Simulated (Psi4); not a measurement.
# C2H6Se (dimethyl selenide): r2SCAN/cc-pVDZ

What is the vertical singlet–triplet gap of C2H6Se (dimethyl selenide) at r2SCAN/cc-pVDZ? 

Program for the calculation: Psi4 1.11.

2 further runs of the same task are left out: 2 set aside as unsound or not needed.

## 1. The system as given

The species is C2H6Se (9 atoms), meant as a singlet with charge 0. As SMILES, `C[Se]C`. Geometry: relaxed at PBE0-D4/def2-TZVP.

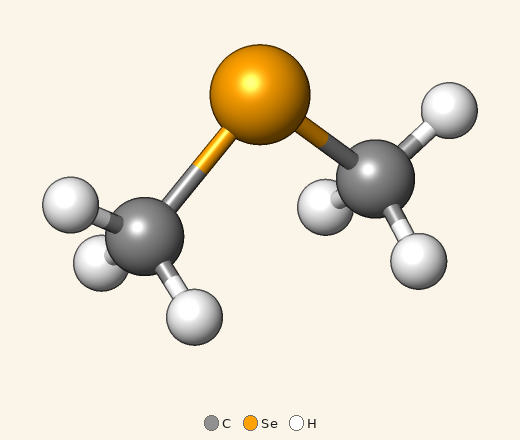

Viewed from a chosen angle; carbon grey, selenium orange, hydrogen white.

## 2. Energy and gradient at r2SCAN/cc-pVDZ

Contents of job.py:

```python
import psi4

psi4.set_memory('1600 MB')
psi4.set_num_threads(1)
psi4.set_output_file('psi4.out', False)

mol = psi4.geometry("""
0 1
C
Se 1 1.940203
C 2 1.940159 1 96.93506
H 1 1.0895 2 110.40612 3 -61.09035
H 1 1.089489 4 109.27658 2 117.47607
H 1 1.089539 5 109.27374 4 -120.86059
H 3 1.089632 2 110.40218 1 -61.20521
H 3 1.089582 7 110.36135 2 -122.33438
H 3 1.089436 8 109.27993 7 120.18387
symmetry c1
""")

psi4.set_options({
    'basis': 'cc-pVDZ',
    'reference': 'rks',
    'puream': True,
    'e_convergence': 1e-09,
    'd_convergence': 1e-08,
    'scf_type': 'pk',
    'dft_radial_points': 99,
    'dft_spherical_points': 590,
})

e_tot, wfn = psi4.gradient('r2scan', return_wfn=True)
psi4.oeprop(wfn, 'MULLIKEN_CHARGES', 'QUADRUPOLE', 'WIBERG_LOWDIN_INDICES', title='R2SCAN')
print('gradient / Eh bohr^-1')
print(e_tot.np.round(6))
print(f'energy = {wfn.energy():.10f} Eh')
```

Started as:

```bash
$ python job.py
```

psi4.out:

```text
[...]
  Running in c1 symmetry.
[...]
  Nuclear repulsion =  187.068877826558406
[...]
  Multiplicity = 1
[...]
  Nalpha       = 26
  Nbeta        = 26
[...]
    Number of basis functions: 85
[...]
   @RKS iter   1: -2480.78385915972149   -2.30749e+00   1.24858e-02 ADIIS/DIIS
[...]
   @RKS iter  11: -2481.27576824948392   -1.81899e-12   7.15001e-09 DIIS
[...]
  @RKS Final Energy: -2481.27576824948392
   => Energetics <=
    Nuclear Repulsion Energy =            187.0688778265584062
    One-Electron Energy =               -3822.0699257553819734
    Two-Electron Energy =                1253.8875665388350171
    DFT Exchange-Correlation Energy =    -100.1622868594954099
    Empirical Dispersion Energy =           0.0000000000000000
    VV10 Nonlocal Energy =                  0.0000000000000000
    Total Energy =                      -2481.2757682494839173
[...]
  -Total Gradient:
     Atom            X                  Y                   Z
    ------   -----------------  -----------------  -----------------
       1        0.000042273363     0.000503948913    -0.002448180456
       2       -0.000022829415    -0.004799691252    -0.004241408724
       3        0.000050956110    -0.002309319376     0.000887564387
       4       -0.005714644837     0.003099343624     0.002676743864
       5       -0.000008418768    -0.006190076518     0.001859838835
       6        0.005692600861     0.003079752689     0.002680539003
       7        0.005645810600     0.003003371855     0.002708403682
       8       -0.005674514682     0.003008169266     0.002723065018
       9       -0.000011209910     0.001103122935    -0.006405007561
[...]
 Multipole Moments:
 ------------------------------------------------------------------------------------
     Multipole            Electronic (a.u.)      Nuclear  (a.u.)        Total (a.u.)
 ------------------------------------------------------------------------------------
 L = 1.  Multiply by 2.5417464519 to convert [e a0] to [Debye]
 Dipole X            :          0.0001778           -0.0002021           -0.0000243
 Dipole Y            :          7.4580925           -7.8963080           -0.4382155
 Dipole Z            :          6.6060630           -6.9942570           -0.3881941
 Magnitude           :                                                    0.5854293
 L = 2.  Multiply by 1.3450342976 to convert [e a0^2] to [Debye ang]
 Quadrupole XX       :        -36.6230572           11.4294823          -25.1935750
 Quadrupole XY       :         -0.0008696            0.0007094           -0.0001601
[...]
```

The script printed:

```text
gradient / Eh bohr^-1
[[ 4.200e-05  5.040e-04 -2.448e-03]
 [-2.300e-05 -4.800e-03 -4.241e-03]
 [ 5.100e-05 -2.309e-03  8.880e-04]
 [-5.715e-03  3.099e-03  2.677e-03]
 [-8.000e-06 -6.190e-03  1.860e-03]
 [ 5.693e-03  3.080e-03  2.681e-03]
 [ 5.646e-03  3.003e-03  2.708e-03]
 [-5.675e-03  3.008e-03  2.723e-03]
 [-1.100e-05  1.103e-03 -6.405e-03]]
energy = -2481.2757682495 Eh
```

Run time: 57 s. Hardware: 1 thread of Intel Xeon 6975P-C (Granite Rapids), shared host; peak memory 1.2 GiB.

## 3. The triplet

Contents of c2h6se.dat:

```
memory 1600 mb

molecule {
  0 3
  C     -0.594400     0.668400    -1.138000
  Se     1.137100     0.569700    -0.268200
  C      0.625700    -0.672800     1.131400
  H     -0.892600    -0.313800    -1.503200
  H     -0.489400     1.349300    -1.982000
  H     -1.343000     1.060700    -0.450400
  H     -0.158200    -0.242200     1.753800
  H      0.291600    -1.615500     0.699100
  H      1.511500    -0.850200     1.740300
  units angstrom
  symmetry c1
  no_reorient
  no_com
}

set basis cc-pVDZ
set reference uks
set puream true
set e_convergence 1e-09
set d_convergence 1e-08
set scf_type pk
set dft_radial_points 99
set dft_spherical_points 590
set maxiter 100

e, wfn = gradient('r2scan', return_wfn=True)
oeprop(wfn, 'MAYER_INDICES', 'LOWDIN_CHARGES', 'WIBERG_LOWDIN_INDICES', title='R2SCAN')
```

Started as:

```bash
$ psi4 c2h6se.dat c2h6se.out -n 1
```

c2h6se.out:

```text
[...]
  Running in c1 symmetry.
[...]
  Nuclear repulsion =  187.068899557279138
[...]
  Multiplicity = 3
[...]
  Nalpha       = 27
  Nbeta        = 25
[...]
    Number of basis functions: 85
[...]
   @UKS iter   1: -2480.58219281191532   -2.10582e+00   1.28441e-02 DIIS/ADIIS
[...]
   @UKS iter  13: -2481.10917200492759   -3.18323e-12   5.78302e-09 DIIS
[...]
   @S^2 Observed:                2.004490420E+00
[...]
  @UKS Final Energy: -2481.10917200492759
   => Energetics <=
    Nuclear Repulsion Energy =            187.0688995572791384
    One-Electron Energy =               -3820.5931981164185345
    Two-Electron Energy =                1252.5846405435922861
    DFT Exchange-Correlation Energy =    -100.1695139893803628
    Empirical Dispersion Energy =           0.0000000000000000
    VV10 Nonlocal Energy =                  0.0000000000000000
    Total Energy =                      -2481.1091720049275864
[...]
 Multipole Moments:
 ------------------------------------------------------------------------------------
     Multipole            Electronic (a.u.)      Nuclear  (a.u.)        Total (a.u.)
 ------------------------------------------------------------------------------------
 L = 1.  Multiply by 2.5417464519 to convert [e a0] to [Debye]
 Dipole X            :        -71.7507599           71.3732550           -0.3775049
 Dipole Y            :        -35.5902053           35.3977829           -0.1924225
 Dipole Z            :         16.9093969          -16.8200743            0.0893226
 Magnitude           :                                                    0.4330299
[...]
  -Total Gradient:
     Atom            X                  Y                   Z
    ------   -----------------  -----------------  -----------------
       1        0.036153412406     0.008504036523     0.004409234833
       2       -0.087357643403    -0.044551165253     0.020618175320
       3        0.023897760710     0.022084769297    -0.018556262162
       4        0.008121356861     0.010667835401     0.002680249563
       5       -0.004934696212    -0.003436901298     0.002365981880
       6        0.011975453590    -0.001203023293    -0.006407111489
       7        0.011447988914    -0.000645946997    -0.007277315312
       8        0.007606806824     0.011158744190     0.001757675001
       9       -0.006110353533    -0.002170061117     0.000220295431
[...]
```

Run time: 85 s. Hardware: 1 thread of Intel Xeon 6975P-C (Granite Rapids), shared host; peak memory 1.3 GiB.

## 4. Outcome

At r2SCAN/cc-pVDZ:

| quantity | value |
| --- | --- |
| singlet: total energy | -2481.27577 Eh |
| singlet: dipole moment | 1.49 D |
| singlet: HOMO energy | -4.94 eV |
| singlet: LUMO energy | 0.16 eV |
| singlet: HOMO–LUMO gap | 5.10 eV |
| singlet: largest force on an atom | 0.362 eV/Å |
| triplet: total energy | -2481.10917 Eh |
| triplet: dipole moment | 1.10 D |
| triplet: HOMO energy (highest over α and β) | -0.81 eV |
| triplet: ⟨S²⟩ | 2.004 |
| triplet: largest force on an atom | 5.153 eV/Å |
| vertical energy of the triplet above the singlet | 4.533 eV |

**Reading.** At this shape the triplet lies 4.53 eV (105 kcal/mol) above the singlet. The largest force (singlet) is 0.36 eV/Å: the shape isn't a stationary point for this species at this level. Mulliken charges (singlet) run from -0.19 on C3 to +0.07 on H5; they depend strongly on the basis.
